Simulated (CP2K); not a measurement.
**SiH3OF (SMILES O[SiH2]F): PBE/TZV2P-MOLOPT-PBE-GTH (core potential)**

Aim: the energy change on altering one bond length of SiH3OF at PBE/TZV2P-MOLOPT-PBE-GTH (core potential), from 2 runs. 

Program for the calculation: CP2K 2026.2.

1 further run of the same task is left out (set aside as unsound or not needed).

## Step 1: Starting point

SiH3OF: 6 atoms, total charge 0, spin state singlet. As SMILES, `O[SiH2]F`. The coordinates come from a PBE0-D4/def2-TZVP relaxation. This is one conformer, not always the lowest.

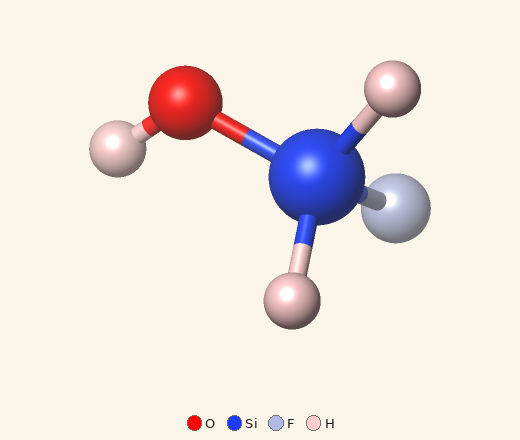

The structure, seen from a chosen angle (oxygen red, silicon blue, fluorine light blue, hydrogen pink).

## Step 2: The energy at PBE/TZV2P-MOLOPT-PBE-GTH (core potential)

gas.inp

```
&GLOBAL
   PROJECT gas
   RUN_TYPE ENERGY
   PRINT_LEVEL MEDIUM
&END GLOBAL

&FORCE_EVAL
   METHOD QUICKSTEP
   &DFT
      BASIS_SET_FILE_NAME BASIS_MOLOPT_UZH
      POTENTIAL_FILE_NAME POTENTIAL_UZH
      # Quickstep
      &QS
         METHOD GPW
         EPS_DEFAULT 1.0E-10
      &END QS
      # real-space grids
      &MGRID
         CUTOFF 400
         REL_CUTOFF 50
         NGRIDS 4
      &END MGRID
      # no periodic images
      &POISSON
         PERIODIC NONE
         POISSON_SOLVER MULTIPOLE
      &END POISSON
      # SCF settings
      &SCF
         SCF_GUESS ATOMIC
         EPS_SCF 1.0E-06
         MAX_SCF 100
         ADDED_MOS 5
         &DIAGONALIZATION
            ALGORITHM STANDARD
         &END DIAGONALIZATION
         &MIXING
            METHOD PULAY_MIXING
            ALPHA 0.3
            NBUFFER 4
         &END MIXING
      &END SCF
      # functional
      &XC
         &XC_FUNCTIONAL PBE
         &END XC_FUNCTIONAL
      &END XC
      # extra output
      &PRINT
         &MOMENTS
            PERIODIC F
            REFERENCE COM
            MAX_MOMENT 1
         &END MOMENTS
         &MO ON
            ENERGIES T
            OCCUPATION_NUMBERS T
            NDIGITS 6
            &EACH
               QS_SCF 0
            &END EACH
            ADD_LAST NUMERIC
         &END MO
         &HIRSHFELD OFF
         &END HIRSHFELD
      &END PRINT
   &END DFT
   &SUBSYS
      &CELL
         ABC 10.3 9.3 9.3
         PERIODIC NONE
      &END CELL
      &COORD
         O      4.355800     4.209400     3.479050
         Si     5.587600     4.409300     4.527050
         F      5.390100     3.495800     5.820950
         H      3.495100     4.568800     3.697550
         H      6.804900     3.960100     3.827350
         H      5.664400     5.804200     5.020750
      &END COORD
      &KIND O
         BASIS_SET TZV2P-MOLOPT-PBE-GTH-q6
         POTENTIAL GTH-PBE-q6
      &END KIND
      &KIND Si
         BASIS_SET TZV2P-MOLOPT-PBE-GTH-q4
         POTENTIAL GTH-PBE-q4
      &END KIND
      &KIND F
         BASIS_SET TZV2P-MOLOPT-PBE-GTH-q7
         POTENTIAL GTH-PBE-q7
      &END KIND
      &KIND H
         BASIS_SET TZV2P-MOLOPT-PBE-GTH-q1
         POTENTIAL GTH-PBE-q1
      &END KIND
   &END SUBSYS
&END FORCE_EVAL
```

Command:

```sh
$ OMP_NUM_THREADS=1 cp2k.psmp -i gas.inp > gas.out 2>&1
```

Output:

```text
CP2K| version string:                                       CP2K version 2026.2
[...]
 GLOBAL| Method name                                                        CP2K
[...]
 GLOBAL| Run type                                                         ENERGY
[...]
 DFT| Spin restricted Kohn-Sham (RKS) calculation                            RKS
 DFT| Multiplicity                                                             1
[...]
 DFT| Charge                                                                   0
[...]
 FUNCTIONAL| PBE:
 QS| Method:                                                                 GPW
[...]
 QS| Density cutoff [a.u.]:                                                200.0
[...]
 QS| Relative density cutoff [a.u.]:                                        25.0
[...]
                             - Atoms:                                          6
[...]
                             - Spherical basis functions:                    129
[...]
 Number of electrons:                                                         20
[...]
     1 NoMix/Diag. 0.30E+00    1.2     0.75711661       -45.7713613653 -4.58E+01
[...]
    20 Pulay/Diag. 0.30E+00    1.3     0.00000075       -46.0738963701 -2.74E-06
  *** SCF run converged in    20 steps ***
[...]
  Overlap energy of the core charge distribution:               0.00000007047923
  Self energy of the core charge distribution:               -120.37225345749970
  Core Hamiltonian energy:                                     33.89684283883379
  Hartree energy:                                              50.92989546827768
  Exchange-correlation energy:                                -10.52838129014936
  Total energy:                                               -46.07389637005836
[...]
                     Mulliken Population Analysis
 #  Atom  Element  Kind  Atomic population                           Net charge
       1     O        1          6.366440                             -0.366440
       2     Si       2          3.218765                              0.781235
       3     F        3          7.365829                             -0.365829
       4     H        4          0.866728                              0.133272
       5     H        4          1.084258                             -0.084258
       6     H        4          1.097980                             -0.097980
 # Total charge                             20.000000                 -0.000000
[...]
  Dipole moment [Debye]
    X= -0.7823413E+00 Y=  0.1287087E+01 Z= -0.3166794E+00  Total=      1.5391352
 ENERGY| Total FORCE_EVAL ( QS ) energy [hartree]            -46.073896370058357
[...]
```

It took 26 s on 1 thread of Arm Neoverse V1, shared host; peak memory 1 GiB.

## Step 3: The distorted shape, same level

qs.inp

```
&GLOBAL
  PROJECT qs
  RUN_TYPE ENERGY
  PRINT_LEVEL MEDIUM
&END GLOBAL

&FORCE_EVAL
  METHOD QUICKSTEP
  &DFT
    BASIS_SET_FILE_NAME BASIS_MOLOPT_UZH
    POTENTIAL_FILE_NAME POTENTIAL_UZH
    CHARGE 0
    MULTIPLICITY 1
    &QS
      METHOD GPW
      EPS_DEFAULT 1.0E-10
    &END QS
    &MGRID
      CUTOFF 400
      REL_CUTOFF 50
      NGRIDS 4
    &END MGRID
    &POISSON
      PERIODIC NONE
      POISSON_SOLVER MULTIPOLE
    &END POISSON
    &SCF
      SCF_GUESS ATOMIC
      EPS_SCF 1.0E-06
      MAX_SCF 40
      &OT ON
        MINIMIZER DIIS
        PRECONDITIONER FULL_SINGLE_INVERSE
      &END OT
      &OUTER_SCF
        EPS_SCF 1.0E-06
        MAX_SCF 8
      &END OUTER_SCF
    &END SCF
    &XC
      &XC_FUNCTIONAL PBE
      &END XC_FUNCTIONAL
    &END XC
    &PRINT
      &MOMENTS
        PERIODIC F
        REFERENCE COM
        MAX_MOMENT 1
      &END MOMENTS
      &MO_CUBES
        NLUMO 3
        NHOMO -1
        WRITE_CUBE F
      &END MO_CUBES
      &HIRSHFELD OFF
      &END HIRSHFELD
    &END PRINT
  &END DFT
  &SUBSYS
    &CELL
      ABC [angstrom] 10.5 9.3 9.5
      PERIODIC NONE
    &END CELL
    &COORD
      O     -1.038240    -0.239180    -1.081274
      Si     0.378300    -0.009300     0.123900
      F      0.180800    -0.922800     1.417800
      H     -1.898940     0.120220    -0.862774
      H      1.595600    -0.458500    -0.575800
      H      0.455100     1.385600     0.617600
    &END COORD
    &TOPOLOGY
      &CENTER_COORDINATES
      &END CENTER_COORDINATES
    &END TOPOLOGY
    &KIND O
      BASIS_SET TZV2P-MOLOPT-PBE-GTH-q6
      POTENTIAL GTH-PBE-q6
    &END KIND
    &KIND Si
      BASIS_SET TZV2P-MOLOPT-PBE-GTH-q4
      POTENTIAL GTH-PBE-q4
    &END KIND
    &KIND F
      BASIS_SET TZV2P-MOLOPT-PBE-GTH-q7
      POTENTIAL GTH-PBE-q7
    &END KIND
    &KIND H
      BASIS_SET TZV2P-MOLOPT-PBE-GTH-q1
      POTENTIAL GTH-PBE-q1
    &END KIND
  &END SUBSYS
&END FORCE_EVAL
```

Command:

```sh
$ OMP_NUM_THREADS=1 cp2k.psmp -i qs.inp -o qs.out
```

Output:

```text
CP2K| version string:                                       CP2K version 2026.2
[...]
 GLOBAL| Method name                                                        CP2K
[...]
 GLOBAL| Run type                                                         ENERGY
[...]
 DFT| Spin restricted Kohn-Sham (RKS) calculation                            RKS
 DFT| Multiplicity                                                             1
[...]
 DFT| Charge                                                                   0
[...]
 FUNCTIONAL| PBE:
 QS| Method:                                                                 GPW
[...]
 QS| Density cutoff [a.u.]:                                                200.0
[...]
 QS| Relative density cutoff [a.u.]:                                        25.0
[...]
                             - Atoms:                                          6
[...]
                             - Spherical basis functions:                    129
[...]
 Number of electrons:                                                         20
[...]
     1 OT DIIS     0.80E-01    1.2     0.17343081       -43.7475202693 -4.37E+01
[...]
    31 OT DIIS     0.80E-01    1.2     0.00000070       -46.0529926820 -3.83E-10
  *** SCF run converged in    31 steps ***
[...]
  Overlap energy of the core charge distribution:               0.00000006311591
  Self energy of the core charge distribution:               -120.37225345749970
  Core Hamiltonian energy:                                     33.61380271378321
  Hartree energy:                                              51.15229582818893
  Exchange-correlation energy:                                -10.44683782956350
  Total energy:                                               -46.05299268197516
[...]
                     Mulliken Population Analysis
 #  Atom  Element  Kind  Atomic population                           Net charge
       1     O        1          6.498856                             -0.498856
       2     Si       2          3.136763                              0.863237
       3     F        3          7.348119                             -0.348119
       4     H        4          0.871604                              0.128396
       5     H        4          1.065322                             -0.065322
       6     H        4          1.079335                             -0.079335
 # Total charge                             20.000000                 -0.000000
[...]
  Dipole moment [Debye]
    X=  0.7248537E-01 Y=  0.1374392E+01 Z=  0.2770676E+00  Total=      1.4039135
[...]
 HOMO - LUMO gap [eV] :    6.313860
 ENERGY| Total FORCE_EVAL ( QS ) energy [hartree]            -46.052992681975155
[...]
```

Wall time 41 s (1 thread of Arm Neoverse V1, shared host); peak memory 0.77 GiB.

## Step 4: Results

At PBE/TZV2P-MOLOPT-PBE-GTH (core potential):

| quantity | value |
| --- | --- |
| first shape: total energy | -46.07390 Eh |
| first shape: dipole moment | 1.54 D |
| first shape: HOMO energy | -7.85 eV |
| first shape: LUMO energy | -0.67 eV |
| first shape: HOMO–LUMO gap | 7.18 eV |
| distorted shape: total energy | -46.05299 Eh |
| distorted shape: dipole moment | 1.40 D |
| distorted shape: HOMO energy | -7.36 eV |
| distorted shape: LUMO energy | -1.05 eV |
| distorted shape: HOMO–LUMO gap | 6.31 eV |
| energy change with the O1–Si2 bond stretched from 1.630 to 1.874 Å | 0.569 eV |

What this shows: With the O1–Si2 bond stretched from 1.630 to 1.874 Å the energy rises by 0.57 eV (13.1 kcal/mol). The first shape isn't relaxed at this level, so the change isn't measured from a minimum.
